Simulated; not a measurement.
# Na2MoS4: complex band structure

Wanted: the relaxed cell of Na2MoS4, its band edges and its decay constants. It is built by putting Na for Cu, Mo for W in the Cu2WS4 structure of space group I-42m, with the volume rescaled by atomic radii. The parent structure comes from the Materials Project.

Calculated with an electronic-structure code; PBEsol DFT, plane waves, PAW files, in the first sound run; inputs show where later runs differ.

The structure was built from a prototype and need not be the compound's stable phase.

## (1) The structure

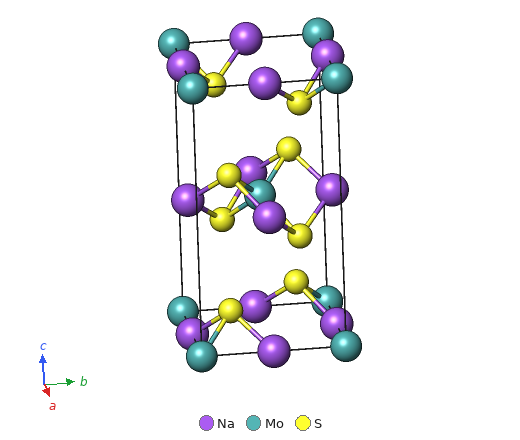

The starting structure, seen slightly off an axis (sodium purple, molybdenum teal, sulfur yellow). This picture shows the conventional cell, with its axes. Bonds to atoms that aren't drawn are left out. Some periodic images of atoms are drawn too.

Structure file:

```cif
data_structure
_symmetry_space_group_name_H-M 'I-42m'
_symmetry_Int_Tables_number 121
_cell_length_a 5.6683
_cell_length_b 5.6683
_cell_length_c 10.9863
_cell_angle_alpha 90.000
_cell_angle_beta 90.000
_cell_angle_gamma 90.000
_cell_volume 352.99
loop_
_atom_site_label
_atom_site_type_symbol
_atom_site_symmetry_multiplicity
_atom_site_Wyckoff_symbol
_atom_site_fract_x
_atom_site_fract_y
_atom_site_fract_z
_atom_site_occupancy
Na1 Na 4 c 0.00000 0.50000 0.00000 1
Mo1 Mo 2 a 0.00000 0.00000 0.00000 1
S1 S 8 i 0.23820 0.76180 0.12216 1
```

## (2) Cell and atoms at rest

The substituted atoms don't fit the parent's cell, so cell and atoms relax together. A small smearing keeps the run stable in case the gap closes on the way.

Input file input.yaml:

```yaml
crystal:
  lattice:
    - [-2.83417327, 2.83417327, 5.4931745589]
    - [2.83417327, -2.83417327, 5.4931745589]
    - [2.83417327, 2.83417327, -5.4931745589]
  atoms:
    - { symbol: Na, position: [0.5, 0.0, 0.5] }
    - { symbol: Na, position: [0.0, 0.5, 0.5] }
    - { symbol: Mo, position: [0.0, 0.0, 0.0] }
    - { symbol: S, position: [0.88396454, 0.36036477, 0.0] }
    - { symbol: S, position: [0.36036477, 0.88396454, 0.0] }
    - { symbol: S, position: [0.11603546, 0.11603546, 0.47640023] }
    - { symbol: S, position: [0.63963523, 0.63963523, 0.52359977] }
kpoints:
  mp_grid: { grid: [6, 6, 6] }
scf:
  occupations: { method: gaussian, width: 0.03 }
hamiltonian:
  xc: pbesol
output:
  forces: true
  stress: true
relax:
  f_tol: 0.02
  max_steps: 60
  cell: {}
```

On the command line:

```console
$ dft run input.yaml --threads 2 --pin off --max-ram 4096MiB --backend cpu --events-out ev --progress --plain --runs-dir out
```

Numbers of over 12 decimals in the logs are rounded to 6 here.

The log of the run:

```text
Engine: dft, x86_64-unknown-linux-gnu
Pseudopotentials: kind: paw
Pseudopotential: Na, paw, valence charge 9, recommended cutoff 420 eV (normal), Na.paw
Pseudopotential: Mo, paw, valence charge 14, recommended cutoff 420 eV (normal), Mo.paw
Pseudopotential: S, paw, valence charge 6, recommended cutoff 420 eV (normal), S.paw
Functional definition: PBEsol
  exchange = pbesol_x
  correlation = pbesol_c
Crystal: 7 atoms, lattice volume = 176.497 Å³
Basis set: ecut = 420 eV, 3467 PW (Γ), exchange–correlation on 96×96×96 points (8 copies of the dense FFT grid, shifted against one another)
Bands: 35, of which v1, the nominal top of the filled ones, is band 28 counted from 1 (27 counted from 0)
Symmetry: 8 space group operations
Space group: I-42m (ITA 121), of the structure as read, at distance tolerance 5.6e-5 Å
k-points: 30 of 216 (time reversal used)
Non-local potential: Na, projectors of the file, l = 0: 3, l = 1: 2, l = 2: 1
Non-local potential: Mo, projectors of the file, l = 0: 3, l = 1: 2, l = 2: 2, l = 3: 1
Non-local potential: S, projectors of the file, l = 0: 2, l = 1: 2, l = 2: 2
PAW form: soft (Blöchl's): semilocal exchange-correlation on the pseudo side does not see the compensation charge
PAW frozen core: Na, regenerated for the run's functional, and the local potential with it (the file was generated under x = pbe(κ = 0.804, μ = 0.219515), c = pbe(β = 0.066725))
PAW frozen core: Mo, regenerated for the run's functional, and the local potential with it (the file was generated under x = pbe(κ = 0.804, μ = 0.219515), c = pbe(β = 0.066725))
PAW frozen core: S, regenerated for the run's functional, and the local potential with it (the file was generated under x = pbe(κ = 0.804, μ = 0.219515), c = pbe(β = 0.066725))
PAW one-centre angular grid: Na, 110 points (default); XC on 64 Gauss nodes
PAW one-centre angular grid: Mo, 590 points (default); XC on 64 Gauss nodes
PAW one-centre angular grid: S, 110 points (default); XC on 64 Gauss nodes
Initial density: superposition of atomic densities (neutral atoms: chi_scale 0, normalization atom), corrected by the library's trained network
Initial wavefunctions: pseudopotential atomic-orbital guess
Functional: x = pbesol(κ = 0.804, μ = 0.123457), c = pbesol(β = 0.046)
SCF iter   1: F=—  HF=-11390.374757 eV  |F-HF|=—  |Δ(HF+E_count)|=         —  Δρ=5.96e-3  dr2=8.69e-2  ethr=1.77e-3  ⟨swp⟩=6.8  Hψ=4436  notcnv=0
preconditioner: auto → Resta (q_TF=auto, 2.253 Å⁻¹)  ε∞=5.5  [insulator: Δε(μ)=0.964 eV  Ē_g=7.450 eV  σ=0.030 eV  W_gap=1.00  n_scr=34 (ndim 8)  ℏωp=15.8 eV  f_vac=0.090  D(μ)=0.00/eV (n_scr^D=0)  ε∞_Penn≈5.5]
SCF iter   2: F=—  HF=-11390.363971 eV  |F-HF|=—  |Δ(HF+E_count)|=   1.08e-2  Δρ=4.01e-3  dr2=3.89e-2  ethr=1.55e-4  ⟨swp⟩=2.2  Hψ=1529  notcnv=0  defer=60
SCF iter   3: F=—  HF=-11390.361414 eV  |F-HF|=—  |Δ(HF+E_count)|=   2.56e-3  Δρ=2.54e-3  dr2=2.85e-2  ethr=6.94e-5  ⟨swp⟩=2.0  Hψ=1500  notcnv=0  defer=60
SCF iter   4: F=—  HF=-11390.358247 eV  |F-HF|=—  |Δ(HF+E_count)|=   3.17e-3  Δρ=5.06e-4  dr2=4.01e-4  ethr=5.10e-5  ⟨swp⟩=1.0  Hψ=990  notcnv=0  defer=60
SCF iter   5: F=—  HF=-11390.358345 eV  |F-HF|=—  |Δ(HF+E_count)|=   9.81e-5  Δρ=1.17e-4  dr2=4.05e-5  ethr=7.17e-7  ⟨swp⟩=2.0  Hψ=1446  notcnv=0  defer=60
SCF iter   6: F=—  HF=-11390.358340 eV  |F-HF|=—  |Δ(HF+E_count)|=   5.01e-6  Δρ=4.41e-5  dr2=3.70e-6  ethr=7.24e-8  ⟨swp⟩=2.4  Hψ=1314  notcnv=0  defer=60
SCF iter   7: F=—  HF=-11390.358346 eV  |F-HF|=—  |Δ(HF+E_count)|=   5.57e-6  Δρ=9.09e-6  dr2=1.87e-7  ethr=6.61e-9  ⟨swp⟩=2.0  Hψ=1398  notcnv=0  defer=60
SCF iter   8: F=-11390.358346 eV  HF=-11390.358346 eV  |F-HF|=2.14e-8  |Δ(HF+E_count)|=   3.30e-7  Δρ=2.51e-6  dr2=1.12e-8  ethr=1.79e-10  ⟨swp⟩=4.0  Hψ=3330  notcnv=0
SCF 1 converged in 8 iterations: F = -11390.358346 eV  dr2 = 1.12e-8
  greatest PAW one-centre occupation: 1.000 electrons in one spin orbital (limit 2), on the Na atom at site 0 (counted from 0), in its partial waves of l = 1
relax step   1: F+E_penalty+E_count = -11390.35834586 eV  Δ(F+E_penalty+E_count) = +0.000e0 eV  max|allowed force component| = 1.721e0 eV/Å  Δτ_max = 0.0000 Å  P = +2.776 GPa  Ω = 176.497 Å³  (8 SCF iters, dr2 threshold 1.00e-7 eV, accepted)
Crystal: 7 atoms, lattice volume = 187.474 Å³
Basis set: ecut = 420 eV, 3651 PW (Γ), exchange–correlation on 96×96×96 points (8 copies of the dense FFT grid, shifted against one another)
Initial density: handed on by an earlier stage of this run
Initial wavefunctions: those handed on with the density
iter 1 solved again at ethr=1.41e-3 eV; its pass at ethr=3.10e-3 eV (dr2=7.88e-1 eV) is discarded
SCF iter   1: F=—  HF=-11392.275720 eV  |F-HF|=—  |Δ(HF+E_count)|=         —  Δρ=1.26e-2  dr2=8.04e-1  ethr=1.41e-3  ⟨swp⟩=1.0  Hψ=5131  notcnv=0
preconditioner: auto → Resta (q_TF=auto, 2.231 Å⁻¹)  ε∞=4.8  [insulator: Δε(μ)=1.189 eV  Ē_g=7.819 eV  σ=0.030 eV  W_gap=1.00  n_scr=34 (ndim 8)  ℏωp=15.3 eV  f_vac=0.155  D(μ)=0.00/eV (n_scr^D=0)  ε∞_Penn≈4.8]
SCF iter   2: F=—  HF=-11392.223102 eV  |F-HF|=—  |Δ(HF+E_count)|=   5.26e-2  Δρ=1.08e-2  dr2=4.61e-1  ethr=1.41e-3  ⟨swp⟩=2.8  Hψ=1636  notcnv=0
SCF iter   3: F=—  HF=-11392.164628 eV  |F-HF|=—  |Δ(HF+E_count)|=   5.85e-2  Δρ=3.20e-3  dr2=2.58e-2  ethr=8.23e-4  ⟨swp⟩=2.0  Hψ=1440  notcnv=0  defer=17
SCF iter   4: F=—  HF=-11392.157323 eV  |F-HF|=—  |Δ(HF+E_count)|=   7.30e-3  Δρ=5.59e-4  dr2=1.27e-3  ethr=4.62e-5  ⟨swp⟩=2.0  Hψ=1502  notcnv=0  defer=59
SCF iter   5: F=—  HF=-11392.157368 eV  |F-HF|=—  |Δ(HF+E_count)|=   4.47e-5  Δρ=2.30e-4  dr2=1.97e-4  ethr=2.26e-6  ⟨swp⟩=3.0  Hψ=1889  notcnv=0  defer=59
SCF iter   6: F=—  HF=-11392.157421 eV  |F-HF|=—  |Δ(HF+E_count)|=   5.31e-5  Δρ=6.87e-5  dr2=1.90e-5  ethr=3.51e-7  ⟨swp⟩=2.0  Hψ=1333  notcnv=0  defer=59
SCF iter   7: F=—  HF=-11392.157435 eV  |F-HF|=—  |Δ(HF+E_count)|=   1.46e-5  Δρ=2.09e-5  dr2=1.07e-6  ethr=3.39e-8  ⟨swp⟩=3.0  Hψ=1832  notcnv=0  defer=59
SCF iter   8: F=-11392.157438 eV  HF=-11392.157437 eV  |F-HF|=2.65e-7  |Δ(HF+E_count)|=   2.04e-6  Δρ=6.36e-6  dr2=1.11e-7  ethr=1.25e-9  ⟨swp⟩=4.0  Hψ=3262  notcnv=0
SCF 2 converged in 8 iterations: F = -11392.157438 eV  dr2 = 1.11e-7
  greatest PAW one-centre occupation: 0.999 electrons in one spin orbital (limit 2), on the Na atom at site 1 (counted from 0), in its partial waves of l = 0
relax step   2: F+E_penalty+E_count = -11392.15743760 eV  Δ(F+E_penalty+E_count) = -1.799e0 eV  max|allowed force component| = 5.392e-1 eV/Å  Δτ_max = 0.1967 Å  P = +5.088 GPa  Ω = 187.474 Å³  energy of the carried Pulay correction = -3.579e-4 eV  (8 SCF iters, dr2 threshold 7.00e-7 eV, accepted)
[...]
relax step   6: F+E_penalty+E_count = -11393.66505154 eV  Δ(F+E_penalty+E_count) = -4.264e-2 eV  max|allowed force component| = 1.555e-1 eV/Å  Δτ_max = 0.0814 Å  P = -1.106 GPa  Ω = 226.763 Å³  energy of the carried Pulay correction = -1.480e-3 eV  (6 SCF iters, dr2 threshold 7.00e-7 eV, accepted)
relax step   7: F+E_penalty+E_count = -11393.72879191 eV  Δ(F+E_penalty+E_count) = -6.374e-2 eV  max|allowed force component| = 4.072e-2 eV/Å  Δτ_max = 0.0782 Å  P = -0.442 GPa  Ω = 214.751 Å³  energy of the carried Pulay correction = -1.161e-3 eV  (8 SCF iters, dr2 threshold 7.00e-7 eV, accepted)
relax step   8: F+E_penalty+E_count = -11393.79128356 eV  Δ(F+E_penalty+E_count) = -6.249e-2 eV  max|allowed force component| = 1.490e-1 eV/Å  Δτ_max = 0.0768 Å  P = +0.053 GPa  Ω = 201.020 Å³  energy of the carried Pulay correction = -7.710e-4 eV  (7 SCF iters, dr2 threshold 7.00e-7 eV, accepted)
relax step   9: F+E_penalty+E_count = -11393.84781037 eV  Δ(F+E_penalty+E_count) = -5.653e-2 eV  max|allowed force component| = 2.073e-1 eV/Å  Δτ_max = 0.0975 Å  P = +0.491 GPa  Ω = 188.216 Å³  energy of the carried Pulay correction = -3.814e-4 eV  (7 SCF iters, dr2 threshold 7.00e-7 eV, accepted)
relax step  10: F+E_penalty+E_count = -11393.88868191 eV  Δ(F+E_penalty+E_count) = -4.087e-2 eV  max|allowed force component| = 2.292e-1 eV/Å  Δτ_max = 0.1116 Å  P = +0.819 GPa  Ω = 177.207 Å³  energy of the carried Pulay correction = -2.385e-5 eV  (7 SCF iters, dr2 threshold 7.00e-7 eV, accepted)
relax step  11: F+E_penalty+E_count = -11393.90643894 eV  Δ(F+E_penalty+E_count) = -1.776e-2 eV  max|allowed force component| = 1.568e-2 eV/Å  Δτ_max = 0.0844 Å  P = +0.020 GPa  Ω = 174.721 Å³  energy of the carried Pulay correction = +6.000e-5 eV  (6 SCF iters, dr2 threshold 7.00e-7 eV, accepted)
relax step  12: F+E_penalty+E_count = -11393.90831314 eV  Δ(F+E_penalty+E_count) = -1.874e-3 eV  max|allowed force component| = 5.418e-3 eV/Å  Δτ_max = 0.0115 Å  P = +0.003 GPa  Ω = 173.660 Å³  energy of the carried Pulay correction = +9.613e-5 eV  (6 SCF iters, dr2 threshold 1.29e-7 eV, accepted)
relax step  13: F+E_penalty+E_count = -11393.90890896 eV  Δ(F+E_penalty+E_count) = -5.958e-4 eV  max|allowed force component| = 1.700e-3 eV/Å  Δτ_max = 0.0099 Å  P = -0.005 GPa  Ω = 172.817 Å³  energy of the carried Pulay correction = +1.250e-4 eV  (6 SCF iters, dr2 threshold 3.10e-8 eV, accepted)
relax step  14: F+E_penalty+E_count = -11393.98510161 eV  Δ(F+E_penalty+E_count) = -7.619e-2 eV  max|allowed force component| = 8.318e-4 eV/Å  Δτ_max = 0.0000 Å  P = +0.661 GPa  Ω = 172.817 Å³  stress off target by 9.87e-1 GPa  SCF on the basis re-selected at this cell (its energy is not comparable with the rows above)  (9 SCF iters)
relax step  15: F+E_penalty+E_count = -11394.00417864 eV  Δ(F+E_penalty+E_count) = -1.908e-2 eV  max|allowed force component| = 3.144e-3 eV/Å  Δτ_max = 0.0247 Å  P = +0.166 GPa  Ω = 175.179 Å³  energy of the carried Pulay correction = -7.786e-5 eV  (7 SCF iters, dr2 threshold 7.00e-7 eV, accepted)
relax step  16: F+E_penalty+E_count = -11394.00540068 eV  Δ(F+E_penalty+E_count) = -1.222e-3 eV  max|allowed force component| = 1.604e-3 eV/Å  Δτ_max = 0.0071 Å  P = +0.017 GPa  Ω = 175.874 Å³  energy of the carried Pulay correction = -1.006e-4 eV  (6 SCF iters, dr2 threshold 1.55e-7 eV, accepted)
iter 1 solved again at ethr=6.99e-7 eV; its pass at ethr=3.10e-3 eV (dr2=3.91e-4 eV) is discarded
SCF iter   1: F=—  HF=-11394.002670 eV  |F-HF|=—  |Δ(HF+E_count)|=         —  Δρ=2.41e-4  dr2=2.73e-6  ethr=6.99e-7  ⟨swp⟩=3.0  Hψ=7119  notcnv=0
preconditioner: auto → Resta (q_TF=auto, 2.255 Å⁻¹)  ε∞=5.1  [insulator: Δε(μ)=0.811 eV  Ē_g=7.863 eV  σ=0.030 eV  W_gap=1.00  n_scr=42 (ndim 8)  ℏωp=15.8 eV  f_vac=0.078  D(μ)=0.00/eV (n_scr^D=0)  ε∞_Penn≈5.1]
SCF iter   2: F=—  HF=-11394.004779 eV  |F-HF|=—  |Δ(HF+E_count)|=   2.11e-3  Δρ=1.21e-4  dr2=6.27e-7  ethr=4.88e-9  ⟨swp⟩=2.3  Hψ=1694  notcnv=0
SCF iter   3: F=—  HF=-11394.005479 eV  |F-HF|=—  |Δ(HF+E_count)|=   7.00e-4  Δρ=2.50e-5  dr2=2.40e-7  ethr=1.12e-9  ⟨swp⟩=2.8  Hψ=1944  notcnv=0
SCF iter   4: F=—  HF=-11394.005506 eV  |F-HF|=—  |Δ(HF+E_count)|=   2.70e-5  Δρ=9.95e-6  dr2=3.48e-7  ethr=4.28e-10  ⟨swp⟩=2.2  Hψ=1584  notcnv=0
SCF iter   5: F=—  HF=-11394.005507 eV  |F-HF|=—  |Δ(HF+E_count)|=   1.48e-6  Δρ=1.64e-6  dr2=1.75e-8  ethr=4.28e-10  ⟨swp⟩=2.0  Hψ=1255  notcnv=0
SCF iter   6: F=—  HF=-11394.005507 eV  |F-HF|=—  |Δ(HF+E_count)|=   4.63e-8  Δρ=4.08e-7  dr2=6.22e-10  ethr=3.13e-11  ⟨swp⟩=2.0  Hψ=1522  notcnv=0
SCF iter   7: F=-11394.005507 eV  HF=-11394.005507 eV  |F-HF|=1.82e-11  |Δ(HF+E_count)|=   1.98e-9  Δρ=1.22e-7  dr2=4.65e-11  ethr=1.00e-12  ⟨swp⟩=3.0  Hψ=4308  notcnv=0
SCF 17 converged in 7 iterations: F = -11394.005507 eV  dr2 = 4.65e-11
relax step  17: F+E_penalty+E_count = -11394.00550732 eV  Δ(F+E_penalty+E_count) = -1.066e-4 eV  max|allowed force component| = 1.531e-3 eV/Å  Δτ_max = 0.0000 Å  P = +0.017 GPa  Ω = 175.874 Å³  stress off target by 1.88e-2 GPa  SCF on the basis re-selected at this cell (its energy is not comparable with the rows above)  (7 SCF iters)
basis re-selected at this cell: Δ(F+E_penalty+E_count) = -1.066e-4 eV, ΔP = +0.000 GPa vs the last step (what re-selecting the basis moved, of the pressure what is left beyond the Pulay correction that the steps carried, after the strain that the cell walked since its last selection, with what the two solves' SCF thresholds leave and, on support functions, any second-order correction that the steps lacked; it is no m [...]
SCF converged after 7 iterations
Free energy (F): -11394.005507 eV
Harris-Foulkes:  -11394.005507 eV  (|F-HF|=1.82e-11)
Internal energy: -11394.005507 eV  (E = F + TS)
E sigma→0 (E₀):  -11394.005507 eV
Fermi energy:    3.886924 eV
--- Per-component energies (eV) ---
  E_band       = -755.091112
  E_kinetic    = 1105.994521
  E_local      = -5325.070648  (includes V_loc(G=0)·N_el)
  E_nonlocal   = 491.250108
  E_hartree    = 1944.418698
  E_xc         = -640.866961
  E_vxc        = -673.265899  (∫ρ·V_xc dr)
  E_paw        = -5987.227438  (= ΣΔE_a)
  E_vpaw       = -242.836749  (= ΣTr[D̂ρ^β])
  E_aug_tail   = 0.000015  (compensation charges beyond the density's cutoff)
  E_ewald      = -2983.070286
  E_core_change = 0.566484  (= ΣΔE_core)
  E_smearing   = -0.000000  (= −TS)
  E_closure    = 0.000000  (closes the sum)
  Σ components = -11394.005507   (vs F -11394.005507, Δ=0.00e0)
--- Forces (eV/Å), atoms counted from 1 ---
  atom   1  Na     0.00000000     0.00000000    -0.00000000
  atom   2  Na     0.00000000     0.00000000    -0.00000000
  atom   3  Mo    -0.00000000     0.00000000     0.00000000
  atom   4  S      0.00072017    -0.00072017     0.00153097
  atom   5  S     -0.00072017     0.00072017     0.00153097
  atom   6  S      0.00072017     0.00072017    -0.00153097
  atom   7  S     -0.00072017    -0.00072017    -0.00153097
  max |Σ_I F_I| component: 1.17e-17 eV/Å
--- Stress (GPa, compression-positive) ---
        0.018790       0.000000       0.000000
        0.000000       0.018790      -0.000000
       -0.000000       0.000000       0.014013
  P = ⅓ Tr σ = 0.0172 GPa (0.172 kbar)
--- Relaxed structure (15 steps of the walk, 15 accepted, 2 SCFs on fresh bases) ---
  F+E_penalty+E_count = -11394.00550732 eV   max|allowed force component| = 1.531e-3 eV/Å   (the final SCF, on the basis selected at the relaxed cell)
  cell:  # Å, volume = 175.8740 Å³
    - [-3.463391, 3.463391, 3.665544]
    - [3.463391, -3.463391, 3.665544]
    - [3.463391, 3.463391, -3.665544]
  atoms:
    - { symbol: Na, position: [0.500000, -1.8599359401423386e-18, 0.500000] }
    - { symbol: Na, position: [-4.445150550966032e-19, 0.500000, 0.500000] }
    - { symbol: Mo, position: [-4.445150550966037e-19, -1.8599359401423425e-18, -1.8307567432058775e-18] }
    - { symbol: S, position: [0.993507, 0.356629, 0.0] }
    - { symbol: S, position: [0.356629, 0.993507, 0.0] }
    - { symbol: S, position: [0.00649314, 0.00649314, 0.363122] }
    - { symbol: S, position: [0.643371, 0.643371, 0.636878] }
```

Run time: 55 s. Hardware: 2 threads of Intel Xeon 6975P-C (Granite Rapids), shared host; peak memory 0.57 GiB; 1.8 min of CPU time.

The steps of the relaxation:

| step | energy less that of the first step (eV) | largest force component (eV/Å) | pressure (GPa) | volume (Å³) |
| --- | --- | --- | --- | --- |
| 1 | 0.0000 | 1.7208 | 2.78 | 176.50 |
| 2 | -1.7991 | 0.5392 | 5.09 | 187.47 |
| 3 | -2.6746 | 0.1766 | 3.31 | 204.52 |
| 4 | -3.1017 | 0.0925 | 1.19 | 220.88 |
| 5 | -3.2641 | 0.2678 | 0.66 | 231.52 |
| 6 | -3.3067 | 0.1555 | -1.11 | 226.76 |
| 7 | -3.3704 | 0.0407 | -0.44 | 214.75 |
| 8 | -3.4329 | 0.1490 | 0.05 | 201.02 |
| 9 | -3.4895 | 0.2073 | 0.49 | 188.22 |
| 10 | -3.5303 | 0.2292 | 0.82 | 177.21 |
| 11 | -3.5481 | 0.0157 | 0.02 | 174.72 |
| 12 | -3.5500 | 0.0054 | 0.00 | 173.66 |
| 13 | -3.5506 | 0.0017 | 0.00 | 172.82 |
| 14* | -3.6268 | 0.0008 | 0.66 | 172.82 |
| 15 | -3.6458 | 0.0031 | 0.17 | 175.18 |
| 16 | -3.6471 | 0.0016 | 0.02 | 175.87 |
| 17* | -3.6472 | 0.0015 | 0.02 | 175.87 |

Relaxation steps marked * repeat the geometry before them on a plane-wave basis chosen anew for their cell, so energy and pressure can jump there.

The run keeps the 8 symmetry operations that it works with, so distortions that break them were not tested.

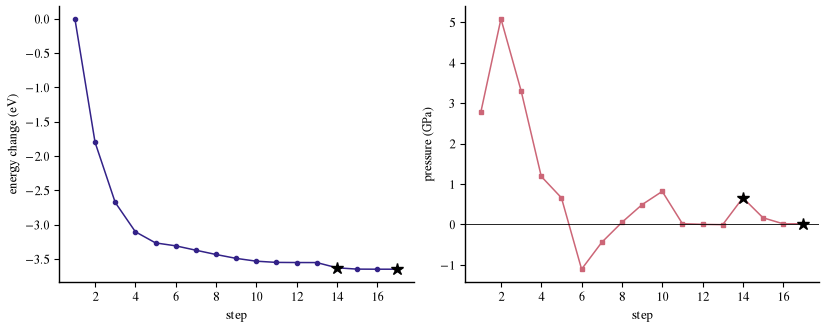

Energy and pressure along the relaxation. Stars mark steps on a basis chosen anew.

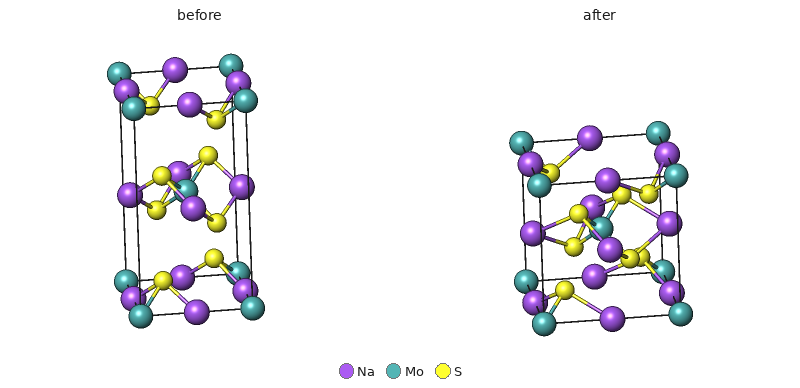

Before and after, at one scale. Bonds to atoms that aren't drawn are left out.

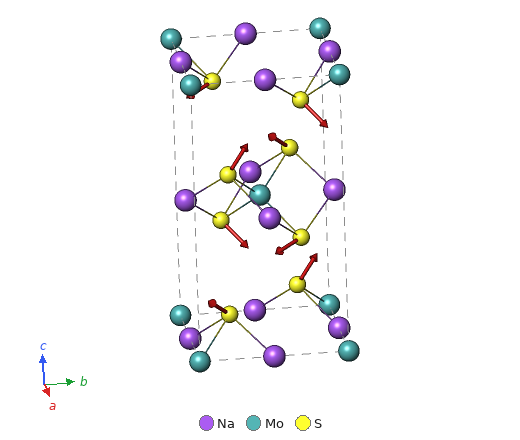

Displacements in the relaxation, exaggerated, measured against the changing cell; the longest in the cell stands for 0.68 Å. Bonds to atoms that aren't drawn are left out. Some periodic images of atoms are drawn too.

| cell as run | before | after | change |
| --- | --- | --- | --- |
| a (Å) | 6.800 | 6.118 | -10.0 % |
| b (Å) | 6.800 | 6.118 | -10.0 % |
| c (Å) | 6.800 | 6.118 | -10.0 % |
| α (°) | 130.74 | 111.04 | -15.1 % |
| β (°) | 130.74 | 111.04 | -15.1 % |
| γ (°) | 72.23 | 106.38 | +47.3 % |
| volume (Å³/atom) | 25.21 | 25.12 | -0.4 % |

The atoms that moved most (Å, as changes of fractional coordinates times the final cell):

| atom | dx | dy | dz | length |
| --- | --- | --- | --- | --- |
| S6 | -0.392 | -0.392 | -0.388 | 0.677 |
| S7 | 0.392 | 0.392 | -0.388 | 0.677 |
| S4 | -0.392 | 0.392 | 0.388 | 0.677 |
| S5 | 0.392 | -0.392 | 0.388 | 0.677 |

This step gave:

| Property | Result |
| --- | --- |
| free energy | -11394.0055 eV |
| Fermi energy | 3.887 eV |
| pressure | 0.01720 GPa |

The largest force component on a free atom ends at 0.0015 eV/Å.

[end of part 1 of 3]

[Logs are printed without paths, hosts, clocks, repeated set-up lines and the standing remarks that a program may print on its own settings, such as how far it seeks lower states.]

[Hosts, paths, dates, database ids (printed as entryN), source tags and the programs' standing remarks are cut or masked in the printed files.]
